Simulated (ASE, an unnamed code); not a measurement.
# Gaps and forces of AlN(110) slab (350 atoms) up the ladder of functionals, part 3 of 3

What does exact exchange change in AlN(110) slab (350 atoms)?

unnamed code; Kohn-Sham DFT, PBE, PAW (set soft_2), plane waves.

The cell: 175 Al and 175 N. Beside vacuum, support functions can miss their usual error bounds without a warning. The main run has no spin polarisation. Only the Γ point is sampled, in a cell whose shortest periodic width is 22 Å.

So far. Step 8 (Functional PBEsol): Forces differ from the reference by 48 meV/Å r.m.s., 4.5 % of their size. Step 9 (Functional B3LYP): Forces differ from the reference by 171 meV/Å r.m.s., 16 % of their size; the gap by +1.5 eV. It took 61 s and 22 cycles; the reference's time can't be set against it, since the two runs asked for unlike analyses.

### Step 10. With hamiltonian.pseudopotentials.kind = "nc"

Changed here: hamiltonian.pseudopotentials.kind = "nc".

This step: Kohn-Sham DFT, PBE, norm-conserving pseudopotentials, plane waves (unnamed code).

input.yaml

```yaml
crystal:
  lattice:
    - [21.67989, 0.0, 0.0]
    - [0.0, 21.9, 0.0]
    - [0.0, 0.0, 16.19426]
  atoms:
    [... the 350 atom lines of step 2 ...]
kpoints:
  mp_grid: { grid: [1, 1, 1] }
hamiltonian:
  xc: pbe
  pseudopotentials: { kind: nc }
scf:
  occupations: { method: fixed }
output:
  forces: true
  populations: true
  dos:
    method: { smearing: { sigma: 0.1 } }
    de: 0.1
    projected: { site_lists: { Al: [Al], "N": ["N"] } }
  eigenvalues: true
```

Launch:

```console
$ dft run input.yaml --threads 32 --pin off --max-ram 143360MiB --backend cuda --events-out ev --progress --plain --runs-dir out
```

Numbers of over 12 decimals in the logs are rounded to 6 here.

Log:

```text
[...]
GPU FFT provider: cuFFT
GPU libraries: cuBLAS 13.8.1, cuFFT 12.4.0, cuSOLVER 12.3.2
[...]
Crystal: 350 atoms, lattice volume = 7688.866 Å³
Basis set: ecut = 1240 eV, 762285 PW (Γ), exchange–correlation on 500×512×384 points (8 copies of the dense FFT grid, shifted against one another)
Bands: 1050, of which v1, the nominal top of the filled ones, is band 700 counted from 1 (699 counted from 0)
Symmetry: 1 space group operations
[...]
k-points: 1
[...]
GPU buffer pool allocated for 12288000 grid points (all kernels)
[...]
GPU projectors: on the FFT box's points about the atoms, with room for 4227650 of them (16 bands a pass); a geometry past the room, sums that fail their trial, or a want of GPU memory keeps the tables, and a block in half precision can take them where they are the faster
[...]
SCF iter   1: F=—  HF=-81652.673005 eV  |F-HF|=—  |Δ(HF+E_count)|=         —  Δρ=1.33e-1  dr2=1.84e3  ethr=3.10e-3  ⟨swp⟩=6.0  Hψ=4509  notcnv=0  defer=347
[...]
SCF iter  13: F=—  HF=-81120.913364 eV  |F-HF|=—  |Δ(HF+E_count)|=   6.54e-7  Δρ=1.79e-6  dr2=1.75e-7  ethr=8.74e-11  ⟨swp⟩=2.0  Hψ=1369  notcnv=0  defer=347
SCF iter  14: F=-81120.913364 eV  HF=-81120.913364 eV  |F-HF|=4.75e-8  |Δ(HF+E_count)|=   1.20e-7  Δρ=9.93e-7  dr2=8.94e-8  ethr=7.14e-12  ⟨swp⟩=31.0  Hψ=10559  notcnv=0
SCF 1 converged in 14 iterations: F = -81120.913364 eV  dr2 = 8.94e-8
SCF converged after 14 iterations
Free energy (F): -81120.913364 eV
[...]
Internal energy: -81120.913364 eV  (E = F + TS)
E sigma→0 (E₀):  -81120.913364 eV
Fermi energy:    1.273027 eV
[...]
Σ components = -81120.913364   (vs F -81120.913364, Δ=0.00e0)
--- Forces (eV/Å), atoms counted from 1 ---
[... 350 lines of forces left out ...]
  max |Σ_I F_I| component: 2.92e-4 eV/Å
--- Band table (eV) ---
[... left out ...]
--- Löwdin populations: 350 sites ---
  site symbol       q [e]
[... 350 lines, one an atom, left out ...]
  spilling = 0.009448 (of n_electrons = 1400.000000)
```

Elapsed: 19 s, on 1 × NVIDIA GB200 with 32 threads of Arm Neoverse V2, shared host; peak memory 10 GiB; 65 s of CPU time.

That memory is the host's; the program planned up to 92.6 GiB on the GPU.

Forces differ from the reference by 8.3 meV/Å r.m.s., 0.78 % of their size; the gap by -0.022 eV. It took 19 s and 14 cycles; the reference's time can't be set against it, since the two runs asked for unlike analyses.

### Step 11. Cost against change

Differences are against the plane-wave reference (Kohn-Sham DFT, PBE, PAW (set soft_2), plane waves), whose r.m.s. force component is 1.05 eV/Å. Times are for 1 × NVIDIA GB200 with 32 threads of Arm Neoverse V2, shared host. The reference's time includes grids, which some other runs skip.

| run | Δ force, r.m.s. (meV/Å) | share of r.m.s. force (%) | Δ gap (eV) | cycles | time | host memory (GiB) | planned on the GPU (GiB) |
| --- | --- | --- | --- | --- | --- | --- | --- |
| reference | - | - | - | 10 | 6.3 s | 2.9 | 21 |
| functional HSE06 | 184 | 17.5 | 1.05 | 21 | 61 s | 9.6 | 31 |
| functional r2SCAN (500 eV) | 133 | 12.7 | 0.379 | 11 | 8.3 s | 3.4 | 27 |
| functional LDA | 137 | 13.0 | 0.0064 | 11 | 5.9 s | 2.9 | 22 |
| functional HSE06, support functions | 184 | 17.5 | 1.05 | 18 | 25 s | 5.0 | 22 |
| functional PBE0 | 189 | 17.9 | 1.78 | 22 | 65 s | 9.7 | 31 |
| functional PBEsol | 47.9 | 4.55 | -0.0014 | 11 | 5.3 s | 2.9 | 21 |
| functional B3LYP | 171 | 16.3 | 1.46 | 22 | 61 s | 9.6 | 31 |
| hamiltonian.pseudopotentials.kind = "nc" | 8.26 | 0.784 | -0.0222 | 14 | 19 s | 10 | 93 |

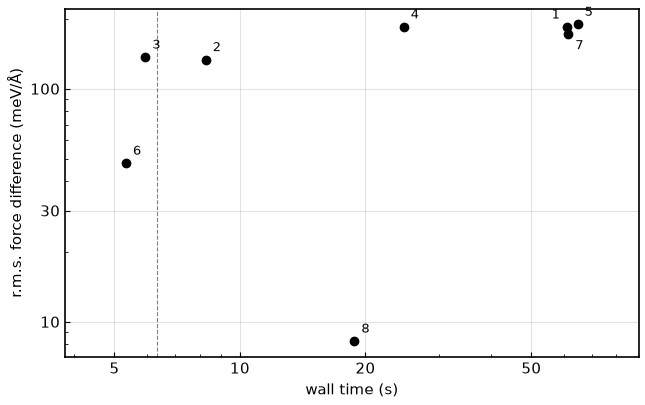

Force difference from the reference against wall time; the dashed line marks the reference's time. Points: 1 functional HSE06; 2 functional r2SCAN (500 eV); 3 functional LDA; 4 functional HSE06, support functions; 5 functional PBE0; 6 functional PBEsol; 7 functional B3LYP; 8 hamiltonian.pseudopotentials.kind = "nc".

### Step 12. What the reference run shows

The comparisons rest on this run, so its electronic structure is set out here.

Neighbours are counted within 2.33 Å (Al-N).

Length of the force by element and coordination:

| element | coordination | atoms | mean length of the force (eV/Å) | spread | least | most |
| --- | --- | --- | --- | --- | --- | --- |
| Al | all | 175 | 1.83 | 1.03 | 0.251 | 3.51 |
| Al | 3 | 70 | 3.02 | 0.237 | 2.49 | 3.51 |
| Al | 4 | 105 | 1.04 | 0.426 | 0.251 | 2.25 |
| N | all | 175 | 1.34 | 0.653 | 0.240 | 2.74 |
| N | 3 | 70 | 2.00 | 0.374 | 1.26 | 2.74 |
| N | 4 | 105 | 0.902 | 0.367 | 0.240 | 1.91 |

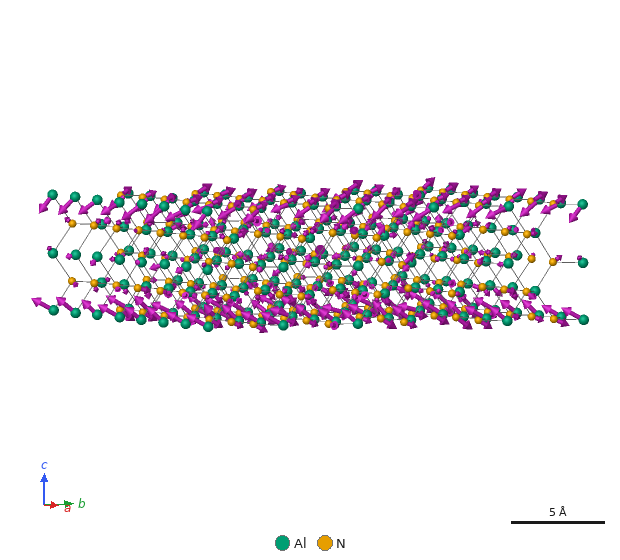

Forces as arrows; the longest in the cell is 3.51 eV/Å. Some periodic images of atoms are drawn too.

Löwdin charges by element and coordination (they lack the spilled electrons, 0.037 e an atom on average):

| element | coordination | atoms | mean charge (e) | spread | least | most |
| --- | --- | --- | --- | --- | --- | --- |
| Al | all | 175 | 1.08 | 0.0179 | 1.05 | 1.11 |
| Al | 3 | 70 | 1.10 | 0.0091 | 1.07 | 1.11 |
| Al | 4 | 105 | 1.07 | 0.0107 | 1.05 | 1.09 |
| N | all | 175 | -1.00 | 0.022 | -1.04 | -0.958 |
| N | 3 | 70 | -0.980 | 0.0088 | -1.000 | -0.958 |
| N | 4 | 105 | -1.02 | 0.0072 | -1.04 | -1.01 |

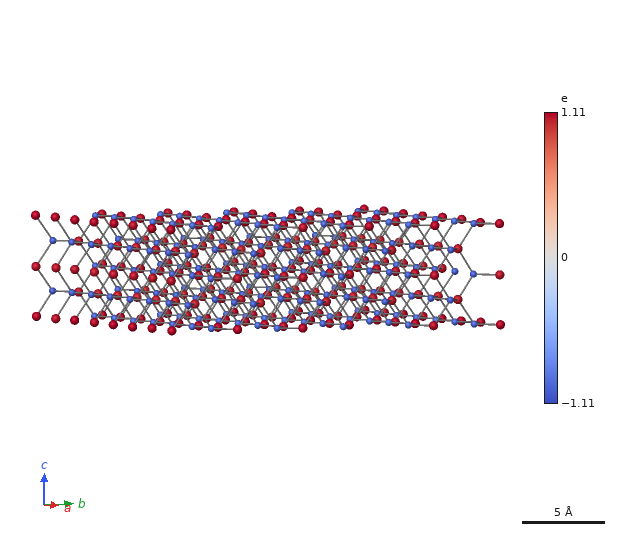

Atoms coloured by Löwdin charge. Some periodic images of atoms are drawn too.

States in the cell by windows of 1 eV, zero at the Fermi level; some projections on atomic orbitals stand beside the total:

| from (eV) | to (eV) | total | N p | Al p | Al s | N s |
| --- | --- | --- | --- | --- | --- | --- |
| -14 | -13 | 126.2 | 0.9 | 31.4 | 8.9 | 84.5 |
| -13 | -12 | 118.8 | 1.4 | 27.0 | 6.5 | 83.4 |
| -12 | -7 | 0.0 | 0.0 | 0.0 | 0.0 | 0.0 |
| -7 | -6 | 21.2 | 12.4 | 4.8 | 3.5 | 0.4 |
| -6 | -5 | 148.7 | 94.8 | 23.8 | 24.3 | 4.9 |
| -5 | -4 | 130.1 | 83.9 | 18.2 | 20.1 | 6.9 |
| -4 | -3 | 151.5 | 107.0 | 24.1 | 13.1 | 5.9 |
| -3 | -2 | 233.8 | 182.5 | 38.0 | 8.8 | 2.3 |
| -2 | -1 | 206.5 | 173.7 | 24.8 | 3.4 | 1.8 |
| -1 | 0 | 156.7 | 139.9 | 10.2 | 0.7 | 2.5 |
| 0 | 1 | 2.7 | 1.5 | 0.4 | 0.5 | 0.2 |
| 1 | 2 | 35.0 | 9.8 | 15.3 | 6.8 | 2.4 |
| 2 | 3 | 103.4 | 18.3 | 58.5 | 21.4 | 3.2 |
| 3 | 4 | 26.2 | 2.2 | 15.0 | 0.7 | 3.5 |
| 4 | 5 | 64.8 | 8.0 | 30.2 | 1.9 | 7.1 |

The curve was stored every 0.100 eV, coarse against its broadening of 0.08 eV, so these counts are rough.

With fixed occupations the program's Fermi level is the highest filled level; weight inside the gap is the broadening of levels at its edges.

Between -16 and -14 eV lie 105 more states.

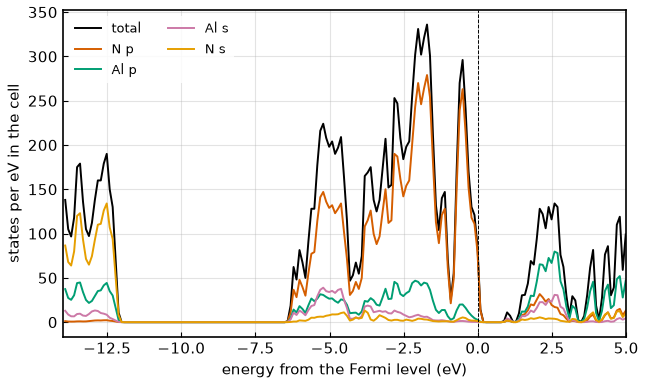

Total and projected density of states, with the broadening of the input.

Not all projections were asked for or kept, so they needn't add up to the total.

The levels nearest the highest filled one (over half full), pooled over k-points and spins:

| level less the highest filled one (eV) | occupation |
| --- | --- |
| -0.0714 | 2 |
| -0.0575 | 2 |
| -0.0348 | 2 |
| -0.0331 | 2 |
| -0.0287 | 2 |
| 0 | 2 |
| 1.02 | 0 |
| 1.46 | 0 |
| 1.48 | 0 |
| 1.57 | 0 |
| 1.63 | 0 |
| 1.71 | 0 |

Planar average of the electrostatic potential energy along the normal, with the Fermi level as zero, after a running mean with a triangular window 4 Å wide at its base:

| height (Å) | potential energy (eV) |
| --- | --- |
| 0.0 | 4.70 |
| 0.7 | 4.71 |
| 1.3 | 4.70 |
| 1.9 | 4.66 |
| 2.6 | 4.33 |
| 3.2 | 3.16 |
| 3.9 | 1.19 |
| 4.5 | -0.72 |
| 5.1 | -2.81 |
| 5.8 | -3.79 |
| 6.5 | -4.36 |
| 7.0 | -4.30 |
| 7.7 | -4.40 |
| 8.4 | -4.47 |
| 9.0 | -4.31 |
| 9.6 | -4.44 |
| 10.3 | -4.02 |
| 10.9 | -3.19 |
| 11.6 | -1.33 |
| 12.1 | 0.62 |
| 12.8 | 2.71 |
| 13.5 | 4.09 |
| 14.2 | 4.57 |
| 14.7 | 4.65 |
| 15.4 | 4.68 |
| 16.1 | 4.70 |

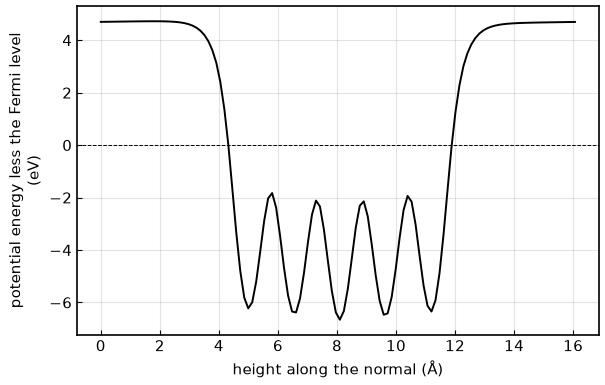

Planar average of the electrostatic potential energy; the dashed line is the Fermi level.

Mean Löwdin charges: Al +1.08, N -1.00 e (they miss 0.93 % of the electrons, so they add up to more than the cell's charge). The largest share in the top eV of filled states is N p (91 % of the projected weight), and in the lowest eV of empty states Al p (44 % of the projected weight). The potential slopes across the vacuum by 0.016 eV/Å: the slab bears a dipole, and with periodic images along the normal there is no flat vacuum level to read.

### Step 13. Distances and neighbours

Bonds and neighbours are counted at the geometry of the runs.

Normalised to the volume that the atoms fill. g(r), total and by pair (bins of 0.2 Å):

| r (Å) | total | Al-Al | Al-N | N-N |
| --- | --- | --- | --- | --- |
| 1.80 | 2.53 | 0.00 | 5.05 | 0.00 |
| 2.00 | 1.96 | 0.00 | 3.91 | 0.00 |
| 2.20 | 0.00 | 0.00 | 0.00 | 0.00 |
| 2.40 | 0.00 | 0.00 | 0.00 | 0.00 |
| 2.60 | 0.00 | 0.00 | 0.00 | 0.00 |
| 2.80 | 0.00 | 0.00 | 0.00 | 0.00 |
| 3.00 | 2.39 | 4.67 | 0.00 | 4.90 |
| 3.20 | 2.09 | 4.29 | 0.00 | 4.08 |
| 3.40 | 0.00 | 0.00 | 0.00 | 0.00 |
| 3.60 | 3.10 | 0.00 | 6.20 | 0.00 |
| 3.80 | 0.03 | 0.00 | 0.06 | 0.00 |
| 4.00 | 0.00 | 0.00 | 0.00 | 0.00 |
| 4.20 | 0.01 | 0.01 | 0.00 | 0.02 |
| 4.40 | 1.02 | 2.04 | 0.00 | 2.04 |
| 4.60 | 0.01 | 0.00 | 0.02 | 0.00 |
| 4.80 | 1.64 | 0.00 | 3.29 | 0.00 |
| 5.00 | 0.00 | 0.00 | 0.00 | 0.00 |
| 5.20 | 0.02 | 0.05 | 0.00 | 0.04 |
| 5.40 | 2.47 | 4.93 | 0.00 | 4.94 |
| 5.60 | 0.91 | 0.00 | 1.81 | 0.00 |
| 5.80 | 0.54 | 0.00 | 1.06 | 0.00 |
| 6.00 | 0.00 | 0.00 | 0.00 | 0.00 |
| 6.20 | 0.84 | 1.68 | 0.00 | 1.68 |
| 6.40 | 1.15 | 0.00 | 2.30 | 0.00 |
| 6.60 | 0.30 | 0.00 | 0.61 | 0.00 |
| 6.80 | 0.21 | 0.42 | 0.00 | 0.43 |
| 7.00 | 0.99 | 1.98 | 0.00 | 1.97 |
| 7.20 | 0.59 | 0.00 | 1.18 | 0.00 |

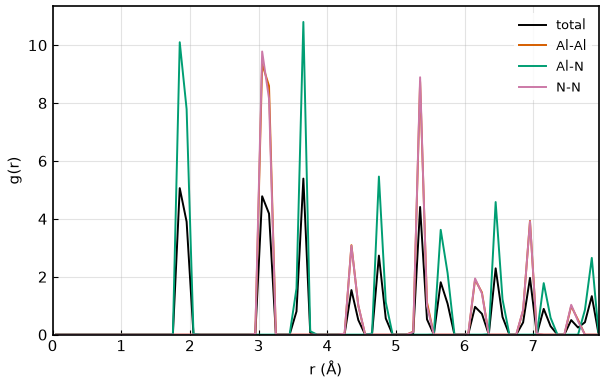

Pair distribution functions.

Bonds by pair of elements; cutoffs follow the first minimum of g(r), held within bounds set by covalent radii, and pairs that aren't listed don't count as bonded:

| pair A-B | cutoff (Å) | bonds | mean length (Å) | spread (Å) | shortest (Å) | B about A | A about B |
| --- | --- | --- | --- | --- | --- | --- | --- |
| Al-N | 2.33 | 630 | 1.90 | 0.028 | 1.81 | 3.6 | 3.6 |

How many atoms have how many bonded neighbours:

| element | mean | 3 | 4 |
| --- | --- | --- | --- |
| Al | 3.6 | 70 | 105 |
| N | 3.6 | 70 | 105 |

By these cutoffs 60 % of Al atoms have 4 and 60 % of N atoms have 4 bonded neighbours.

The surroundings of Al199, which bears the longest force among the free atoms, nearest first, numbered as they follow in the input and with coordinates relative to it.

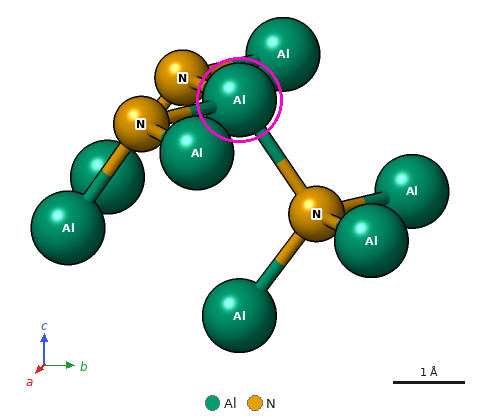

The atoms of the table, within 3.2 Å (arrows a, b, c point along x, y, z); some may hide others; the central atom is ringed.

| atom | x | y | z | distance (Å) | bonds | Löwdin charge (e) | Fx | Fy | Fz (eV/Å) |
| --- | --- | --- | --- | --- | --- | --- | --- | --- | --- |
| Al199 | 0.00 | 0.00 | 0.00 | 0.00 | 3 | 1.08 | -0.39 | -2.45 | -2.45 |
| N190 | 1.51 | -1.13 | -0.05 | 1.89 | 3 | -0.98 | 0.47 | 1.96 | 0.97 |
| N140 | -1.55 | -1.12 | -0.09 | 1.92 | 3 | -0.97 | -0.23 | 2.36 | 1.36 |
| N198 | -0.02 | 1.11 | -1.62 | 1.97 | 4 | -1.01 | 0.13 | -0.13 | 0.98 |
| Al249 | 3.08 | -0.02 | -0.06 | 3.08 | 3 | 1.09 | -0.08 | -2.40 | -1.73 |
| Al247 | 1.51 | 2.21 | -1.61 | 3.12 | 4 | 1.06 | 0.39 | 0.22 | 0.25 |
| Al149 | -3.12 | 0.03 | -0.07 | 3.12 | 3 | 1.10 | 0.25 | -3.17 | -1.35 |
| Al187 | 1.55 | -2.19 | -1.61 | 3.13 | 4 | 1.05 | -0.29 | 0.12 | 0.60 |
| Al197 | -1.54 | 2.20 | -1.60 | 3.13 | 4 | 1.06 | -0.54 | 0.06 | 0.37 |
| Al137 | -1.57 | -2.22 | -1.60 | 3.16 | 4 | 1.06 | 0.09 | 0.88 | 0.29 |
| Al195 | -0.01 | 0.00 | -3.16 | 3.16 | 4 | 1.08 | -0.59 | -0.50 | 0.14 |

The column of bonds counts only the pairs Al-N within 2.33 Å; other neighbours, such as metal atoms beside each other in a compound, aren't counted, and periodic images can show an atom twice.

### Step 14. Results

```json
{
 "free energy per atom": "-461.6210 eV/atom",
 "r.m.s. force component": "1.053 eV/Å",
 "gap (highest filled to lowest empty level)": "1.018 eV",
 "wall time of the 9 DFT runs": "4.3 min"
}
```

What this shows: In order of size, the gap is 1.02 eV (PBEsol), 1.02 eV (PBE), 1.02 eV (LDA), 1.40 eV (r2SCAN), 2.07 eV (HSE06), 2.47 eV (B3LYP) and 2.80 eV (PBE0). Among the changes of functional, dispersion, potentials or spin set against this reference that can be judged, functional PBE0 moves the forces most, by 189 meV/Å r.m.s. (18 %). Left aside here: functional HSE06, support functions (184 meV/Å) and hamiltonian.pseudopotentials.kind = "nc" (8.3 meV/Å). The gap changes by +1.05 eV with HSE06.

Filled and empty levels are parted by 1.02 eV (at Γ alone); states at the surface or the caps may set this spacing. Counting bonds as in the table, 60 % of Al atoms have 4 and 60 % of N atoms have 4 bonded neighbours.

**Limits.** The geometry was built by rule, was displaced at random and isn't relaxed at this level: its force components are 1.1 eV/Å r.m.s. The slab bears a dipole and has periodic images along its normal, so a spurious field crosses the vacuum.

[Logs are printed without paths, hosts, clocks, repeated set-up lines and the standing remarks that a program may print on its own settings, such as how far it seeks lower states.]

[Hosts, paths, dates, database ids (printed as entryN), source tags and the programs' standing remarks are cut or masked in the printed files.]
